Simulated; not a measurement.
# Sc2GeSe: what a guessed cell relaxes into

Aim: relax a trial structure of Sc2GeSe and see where it ends.

Program: an electronic-structure code. Level of theory: DFT PBE, scalar-relativistic, plane waves, PAW. These are calculated values, not measurements.

## Step 1: The starting structure

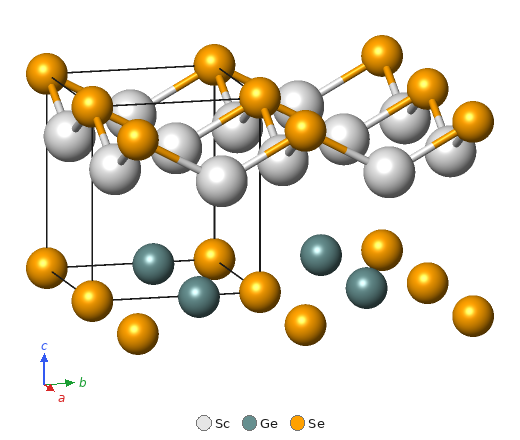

The starting structure, seen slightly off an axis (scandium white, germanium teal, selenium orange). 2×2×1 cells are drawn. Atoms on the faces are drawn again on the opposite ones.

Structure file:

```cif
data_structure
_symmetry_space_group_name_H-M 'P 1'
_symmetry_Int_Tables_number 1
_cell_length_a 4.4299
_cell_length_b 4.4299
_cell_length_c 5.0529
_cell_angle_alpha 90.000
_cell_angle_beta 90.000
_cell_angle_gamma 90.000
_cell_volume 99.16
loop_
_atom_site_label
_atom_site_type_symbol
_atom_site_fract_x
_atom_site_fract_y
_atom_site_fract_z
_atom_site_occupancy
Sc1 Sc 0.50000 0.00000 0.76357 1
Sc2 Sc 0.00000 0.50000 0.76357 1
Ge1 Ge 0.50000 0.50000 0.08266 1
Se1 Se 0.00000 0.00000 0.99996 1
```

The cell is invented: random cell by space group and Wyckoff sites (P4mm, No. 99). The dimensions are guesses.

## Step 2: The guess as it stands, on a coarse mesh

File input.yaml:

```yaml
crystal:
  lattice:
    - [4.42985057, 0.0, 0.0]
    - [0.0, 4.42985057, 0.0]
    - [0.0, 0.0, 5.05292529]
  atoms:
    - { symbol: Sc, position: [0.5, 0.0, 0.76356763] }
    - { symbol: Sc, position: [0.0, 0.5, 0.76356763] }
    - { symbol: Ge, position: [0.5, 0.5, 0.08265896] }
    - { symbol: Se, position: [0.0, 0.0, 0.99995892] }
basis:
  ecutwfc: 420
kpoints:
  mp_grid: { grid: [4, 4, 4] }
hamiltonian:
  xc: pbe
scf:
  occupations: { method: gaussian, width: 0.1 }
  lower_state_search: "off"
output:
  forces: true
  stress: true
  eigenvalues: true
```

Started as:

```
$ dft run input.yaml --threads 1 --pin off --max-ram 2560MiB --backend cpu --events-out ev --progress --plain --runs-dir out
```

What it wrote (excerpt; [...] marks lines left out):

```text
[...]
SCF converged after 8 iterations
Free energy (F): -14036.062787 eV
[...]
E sigma→0 (E₀):  -14036.052973 eV
Entropy (-TS):   -0.019628 eV (-4.907 meV/atom)
Fermi energy:    8.979354 eV
[...]
--- Forces (eV/Å), atoms counted from 1 ---
  atom   1  Sc     0.00000000     0.00000000    -1.15193927
  atom   2  Sc     0.00000000     0.00000000    -1.15193927
  atom   3  Ge     0.00000000     0.00000000     1.07829303
  atom   4  Se     0.00000000     0.00000000     1.22559828
[...]
--- Stress (GPa, compression-positive) ---
       14.118713       0.000000      -0.000000
        0.000000      14.118713       0.000000
       -0.000000       0.000000      -2.623772
  P = ⅓ Tr σ = 8.5379 GPa (85.379 kbar)
--- Band table (eV; the first three rows and the last of 18) ---
[...]
```

Wall time 5.5 s (1 thread of Arm Neoverse V1, shared host); peak memory 0.34 GiB.

Read-out: pressure 8.5 GPa, largest force 1.23 eV/Å, gap on this mesh none (metal). A cheap, loose relaxation comes first.

(Part 1 of 3 ends here.)
